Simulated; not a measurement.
## Electronic structure of FH₃O₂SSi (SMILES O[Si](O)(F)S) in real space

The calculation's input:

```
crystal:
  periodic: [false, false, false]
  atoms:
    - {symbol: O, position_ang: [0.170461, 1.617513, 0.221427]}
    - {symbol: Si, position_ang: [0.036673, 0.029372, -0.095763]}
    - {symbol: O, position_ang: [1.523667, -0.586193, -0.266918]}
    - {symbol: F, position_ang: [-0.781830, -0.176642, -1.447417]}
    - {symbol: S, position_ang: [-1.003761, -0.950635, 1.454979]}
    - {symbol: H, position_ang: [-0.632742, 2.138324, 0.272006]}
    - {symbol: H, position_ang: [2.128762, -0.142802, -0.864803]}
    - {symbol: H, position_ang: [-1.348930, -1.986037, 0.670689]}
basis:
  gaussian: {orbitals: def2-TZVPP}
hamiltonian: {xc: pbe0, dispersion: d4}
output: {orbitals: {seedname: orbitals}}
```

Run with:

```sh
dft run in.yaml --threads 4 --pin off --events-out ev --progress --plain --max-ram 10444MiB
```

Geometry: PBE0-D4/def2-TZVP.

These are results of RKS PBE0-D4/def2-TZVPP, not measurements.

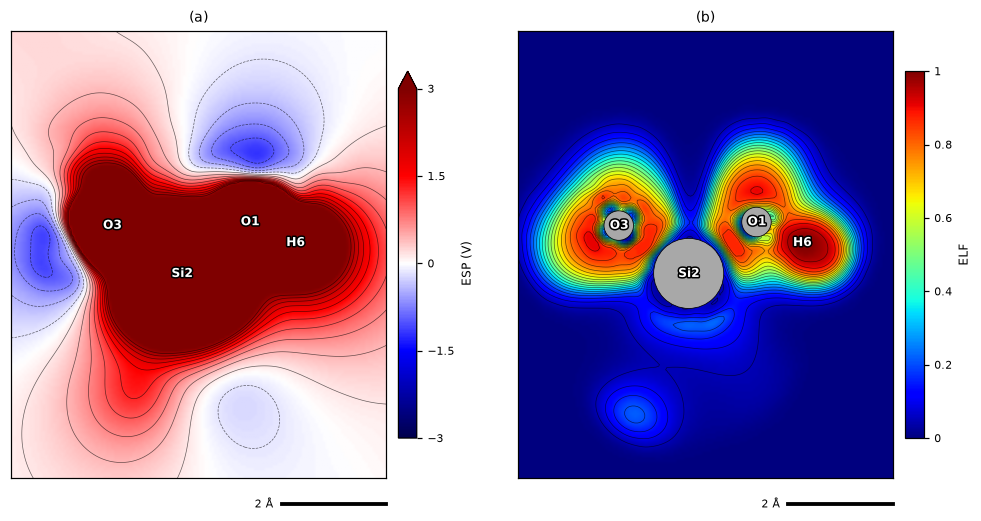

Figure 1. (a) electrostatic potential; (b) electron localisation function on the plane of atoms O1, Si2 and O3. Grey discs cover the atomic cores in the ELF map.

> Read the bonding off the picture.

Atoms in the plane: O, Si and H. Si–O (1.62 Å): the ELF peaks at about 0.85 between the atoms (a short, strongly polar bond). O–H (0.96 Å): the ELF climbs to about 1 towards the hydrogen, as it does in any bond to H; an ordinary covalent bond to hydrogen. The ELF also peaks beside O3 and O1, away from the bonds: lone-pair regions. In this plane, outside the dense part of the molecule, the potential is most negative (−1.2 V) near O1.

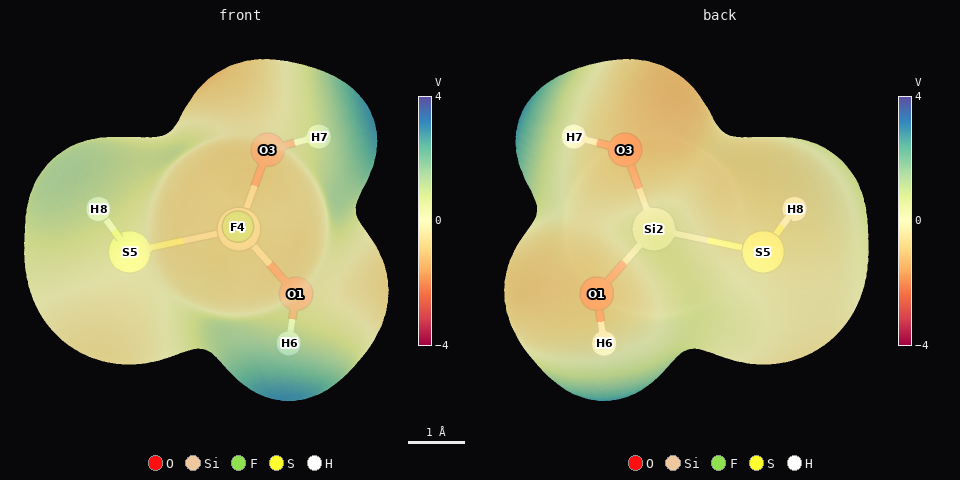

Figure 2. The electrostatic potential painted on the density surface at 0.002 e/bohr³, seen from the front and from behind; the colour scale runs from red (negative) to blue (positive).

> Which sites attract a positive test charge, and which a negative one?

A positive charge is drawn to the negative regions and a negative charge to the positive ones. The most negative region (about −1.2 V) lies over O3, the most positive (about +2.9 V) over H6 and H7. O3 is a likely acceptor of a hydrogen bond.

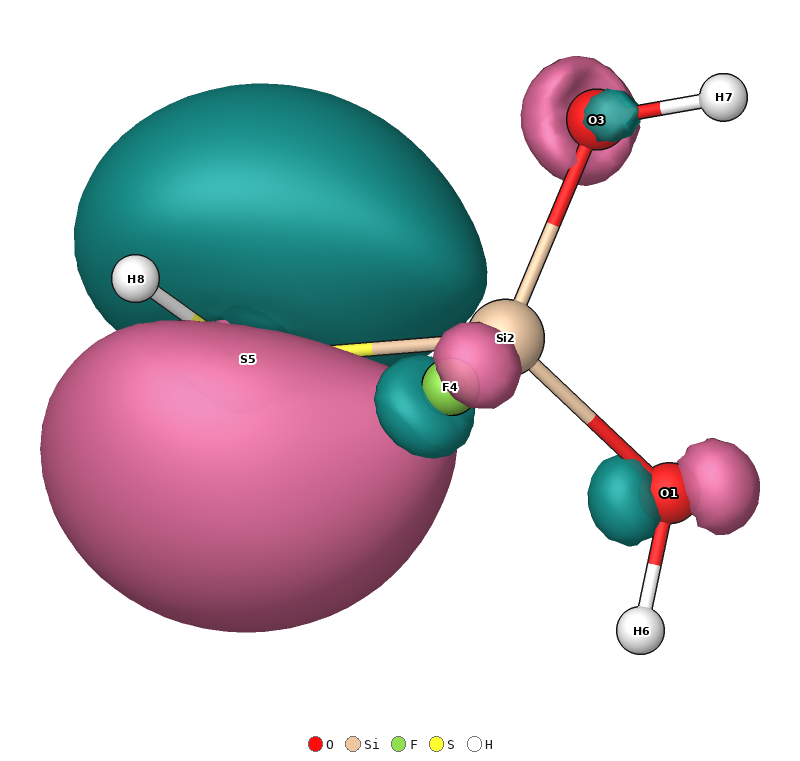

Figure 3. The HOMO at ±0.1 Å⁻³ᐟ² (teal and pink are the two phases), seen at a tilt.

> What is the character of this orbital?

By Hirshfeld shares it lies mainly on S5 (about 85 %); largely a lone pair of S5. Its energy is −7.87 eV.

The PBE0-D4/def2-TZVPP single point behind this (8 atoms in its input) took 2 s on 4 threads of Arm Neoverse V2. The host was shared, and the program was a development build.
